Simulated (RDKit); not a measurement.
# CH4O2Si (SMILES O=C[SiH2]O): levels of theory compared

Wanted: a comparison of 3 runs (MMFF94, UFF, extended Hückel) of CH4O2Si. The job is set up through a Python script.

The calculation is run with RDKit 2026.09.1.

## (1) The structure to begin with

CH4O2Si: 8 atoms, total charge 0, spin state singlet. As SMILES, `O=C[SiH2]O`. The shape is that of a GFN2-xTB optimisation. This is one conformer, not always the lowest.

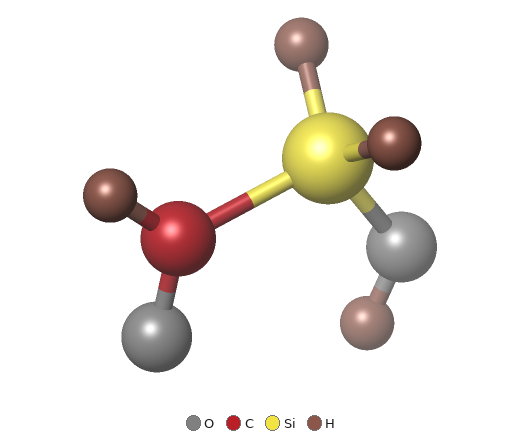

The structure, seen from a chosen angle (oxygen grey, carbon red, silicon yellow, hydrogen brown).

## (2) A single-point energy at MMFF94 (run 1)

Contents of mol.sdf:

```

     RDKit          3D

  8  7  0  0  0  0  0  0  0  0999 V2000
   -1.1500    0.4677   -1.5012 O   0  0  0  0  0  0  0  0  0  0  0  0
   -0.2049    0.8658   -0.8612 C   0  0  0  0  0  0  0  0  0  0  0  0
    0.4821   -0.1611    0.6072 Si  0  0  0  0  0  4  0  0  0  0  0  0
   -0.4266   -1.4950    0.6829 O   0  0  0  0  0  0  0  0  0  0  0  0
    0.2598    1.8348   -1.1339 H   0  0  0  0  0  0  0  0  0  0  0  0
    0.3237    0.6224    1.8276 H   0  0  0  0  0  0  0  0  0  0  0  0
    1.8642   -0.5227    0.3136 H   0  0  0  0  0  0  0  0  0  0  0  0
   -1.1483   -1.6119    0.0650 H   0  0  0  0  0  0  0  0  0  0  0  0
  2  1  2  0
  3  2  1  0
  4  3  1  0
  5  2  1  0
  6  3  1  0
  7  3  1  0
  8  4  1  0
M  END
$$$$
```

Contents of job.py:

```python
# MMFF94 energy with RDKit
import json
import numpy as np
from rdkit import Chem
from rdkit.Chem import AllChem

molecule = Chem.MolFromMolFile("mol.sdf", removeHs=False)
symbols = [a.GetSymbol() for a in molecule.GetAtoms()]
start = molecule.GetConformer().GetPositions().copy()

props = AllChem.MMFFGetMoleculeProperties(molecule, mmffVariant="MMFF94")
ff = AllChem.MMFFGetMoleculeForceField(molecule, props)
e = ff.CalcEnergy()
g = np.array(ff.CalcGrad()).reshape(-1, 3)
print(f"MMFF94 energy {e:.5f} kcal/mol, gradient norm {np.linalg.norm(g):.4f} kcal/mol/angstrom")
print("atom  type  charge   gradient")
for i, a in enumerate(symbols):
    print(f"{a:<2}{i + 1:<3} {props.GetMMFFAtomType(i):4d} {props.GetMMFFPartialCharge(i):8.4f}  " + " ".join(f"{c:9.4f}" for c in g[i]))
names = ["Bond", "Angle", "StretchBend", "Oop", "Torsion", "VdW", "Ele"]
terms = []
for name in names:
    for other in names:
        getattr(props, f"SetMMFF{other}Term")(other == name)
    terms.append(AllChem.MMFFGetMoleculeForceField(molecule, props).CalcEnergy())
    print(f"{name:<12} {terms[-1]:11.5f} kcal/mol")
json.dump(dict(symbols=symbols, start=start.tolist(), energy=e, gradient=g.tolist(), charges_other=[props.GetMMFFPartialCharge(i) for i in range(len(symbols))], atom_types=[str(props.GetMMFFAtomType(i)) for i in range(len(symbols))], energy_term_names=names, energy_terms=terms), open("results.json", "w"))
```

The run is started by

```sh
$ python job.py
```

Log:

```text
MMFF94 energy 20.35138 kcal/mol, gradient norm 97.0594 kcal/mol/angstrom
atom  type  charge   gradient
O 1      7  -0.5700    30.9664   24.6958   12.1660
C 2      3   0.3210   -33.4479  -32.0803   -9.1862
Si3     19   0.8864     8.4092  -33.3747   33.5805
O 4      6  -0.6974     0.7013   39.2923  -28.4769
H 5      5   0.0600    -7.2150    6.4720  -12.0337
H 6      5  -0.2000    -1.9229   -3.1055   -9.0394
H 7      5  -0.2000    -9.4976    2.0310   -1.6226
H 8     21   0.4000    12.0065   -3.9306   14.6122
Bond             1.80296 kcal/mol
Angle            1.98650 kcal/mol
StretchBend      0.23006 kcal/mol
Oop              0.00003 kcal/mol
Torsion          0.87246 kcal/mol
VdW             -0.02274 kcal/mol
Ele             15.48211 kcal/mol
```

Wall time 0.3 s (1 thread of Intel Xeon Platinum 8375C at 2.90GHz (Ice Lake), shared host).

## (3) The energy at UFF (run 2)

mol.sdf is that of step 2.

Contents of job.py:

```python
import json
import numpy as np
from rdkit import Chem
from rdkit.Chem import AllChem

molecule = Chem.MolFromMolFile("mol.sdf", removeHs=False)
symbols = [a.GetSymbol() for a in molecule.GetAtoms()]
start = molecule.GetConformer().GetPositions().copy()

ff = AllChem.UFFGetMoleculeForceField(molecule)
e = ff.CalcEnergy()
g = np.array(ff.CalcGrad()).reshape(-1, 3)
print(f"UFF energy {e:.5f} kcal/mol, gradient norm {np.linalg.norm(g):.4f} kcal/mol/angstrom")
json.dump(dict(symbols=symbols, start=start.tolist(), energy=e, gradient=g.tolist()), open("results.json", "w"))
```

The run is started by

```sh
$ python job.py
```

Log:

```text
UFF energy 11.83800 kcal/mol, gradient norm 162.6743 kcal/mol/angstrom
```

Wall time 0.2 s (1 thread of Intel Xeon Platinum 8375C at 2.90GHz (Ice Lake), shared host).

## (4) Energy and one-electron properties at extended Hückel (run 3)

Contents of mol.xyz:

```xyz
8

O     -1.149960     0.467700    -1.501250
C     -0.204910     0.865780    -0.861160
Si     0.482140    -0.161100     0.607170
O     -0.426560    -1.494970     0.682890
H      0.259760     1.834830    -1.133910
H      0.323680     0.622360     1.827620
H      1.864190    -0.522700     0.313610
H     -1.148340    -1.611900     0.065030
```

Contents of job.py:

```python
import json
import numpy as np
from rdkit import Chem
from rdkit.Chem import AllChem
from rdkit.Chem import rdDetermineBonds
from rdkit.Chem import rdEHTTools

molecule = Chem.MolFromXYZFile("mol.xyz")
symbols = [a.GetSymbol() for a in molecule.GetAtoms()]
start = molecule.GetConformer().GetPositions().copy()

ok, res = rdEHTTools.RunMol(molecule, keepOverlapAndHamiltonianMatrices=True)
if not ok:
    raise RuntimeError("the extended Hueckel run failed")
eps = np.array(res.GetOrbitalEnergies())
nel = res.numElectrons
homo = (nel + 1) // 2 - 1
print(f"{res.numOrbitals} orbitals, {nel} valence electrons, sum of one-electron energies {res.totalEnergy:.4f} eV")
for i in range(max(0, homo - 8), min(len(eps), homo + 4)):
    print(f"{i + 1:4d} {eps[i]:10.4f} eV", "(HOMO)" if i == homo else "(LUMO)" if i == homo + 1 else "")
q = np.array(res.GetAtomicCharges())
print("Mulliken charges:", " ".join(f"{a}{i + 1}={c:+.3f}" for i, (a, c) in enumerate(zip(symbols, q))))
op = res.GetReducedOverlapPopulationMatrix()
pairs = [(k, i, op[i * (i + 1) // 2 + k]) for i in range(len(symbols)) for k in range(i) if abs(op[i * (i + 1) // 2 + k]) > 0.1]
print("reduced overlap populations above 0.1")
for k, i, p in pairs:
    print(f"  {symbols[k]}{k + 1}-{symbols[i]}{i + 1} {p:7.3f}")
json.dump(dict(symbols=symbols, start=start.tolist(), energy=res.totalEnergy * 23.060548, homo=eps[homo], lumo=eps[homo + 1] if homo + 1 < len(eps) else None, orbital_energies=eps.round(4).tolist(), charges_mulliken=q.tolist(), bond_orders=[[k + 1, i + 1, round(p, 4)] for k, i, p in pairs], nel=nel), open("results.json", "w"))
```

The run is started by

```sh
$ python job.py
```

Log:

```text
!!! Warning !!! Distance between atoms 8 and 4 (0.957283 A) is suspicious.
20 orbitals, 24 valence electrons, sum of one-electron energies -458.7873 eV
   4   -18.5599 eV
   5   -16.3415 eV
   6   -15.8214 eV
   7   -15.6308 eV
   8   -15.3408 eV
   9   -15.0584 eV
  10   -14.8398 eV
  11   -14.3650 eV
  12   -12.5407 eV (HOMO)
  13    -9.6849 eV (LUMO)
  14     1.4127 eV
  15     5.2170 eV
Mulliken charges: O1=-1.005 C2=+0.670 Si3=+1.331 O4=-1.019 H5=+0.017 H6=-0.209 H7=-0.209 H8=+0.424
reduced overlap populations above 0.1
  O1-C2   0.948
  C2-Si3   0.721
  Si3-O4   0.487
  C2-H5   0.773
  Si3-H6   0.743
  Si3-H7   0.744
  O4-H8   0.618
```

Run time: 0.32 s. Hardware: 1 thread of Intel Xeon Platinum 8375C at 2.90GHz (Ice Lake), shared host.

Atomic charges (e):

```
atom  Mulliken
  O1    -1.005
  C2    +0.670
 Si3    +1.331
  O4    -1.019
  H5    +0.017
  H6    -0.209
  H7    -0.209
  H8    +0.424
```

## (5) All runs side by side

```
run            level        task  energy (Eh)  largest force (eV/Å)  wall time
  1           MMFF94      energy     0.032432                 2.105      0.3 s
  2              UFF      energy     0.018865                 4.678      0.2 s
  3  extended Hückel  properties   -16.860122                     –     0.32 s
```

## (6) Summary of results

| quantity | value |
| --- | --- |
| run 3: sum of orbital energies | -16.86012 Eh |
| run 3: HOMO energy | -12.54 eV |
| run 3: LUMO energy | -9.68 eV |
| run 3: HOMO–LUMO gap | 2.86 eV |

**Reading.** Force-field and semi-empirical energies have zeros of their own, so their totals don't compare. All runs together took 0.82 s, the longest 0.32 s.
